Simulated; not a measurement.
```xyz
5

Ga   -3.3622    0.3592    1.7311
N    -1.4398   -0.6735    1.7570
O    -2.1524    0.8611    0.0288
P    -0.9266   -0.0220    0.3805
H    -0.8758   -1.3304    2.2926
```

Geometry: PBE0-D3(BJ)/def2-SVP.

All numbers below come from isolated molecule in a Gaussian basis; Kohn-Sham density functional theory, functional PBE0.

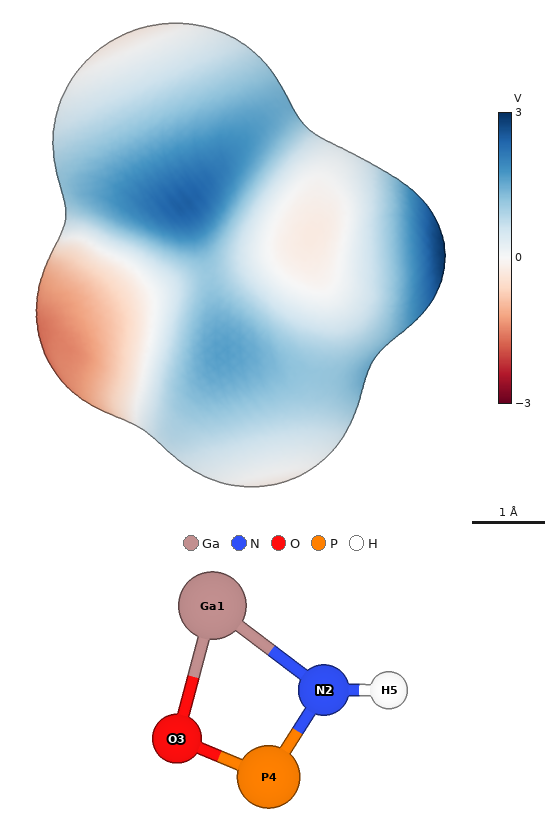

GaHNOP. The electrostatic potential painted on the density surface at 0.004 e/bohr³, seen across its widest extent; red is negative and blue positive. The bare structure is drawn below in the same view.

**Where is the surface potential most negative and most positive?**

The most negative region (about −1.7 V, or −39 kcal/mol for a unit charge) lies over O3, the most positive (about +2.8 V, or +65 kcal/mol for a unit charge) over H5. O3 is a likely acceptor of a hydrogen bond.

Cost: the run behind this (5 atoms in its input) took 5.4 s of wall time on 2 threads of Arm Neoverse V1. The host was shared, so the time is rough. The program was a development build.
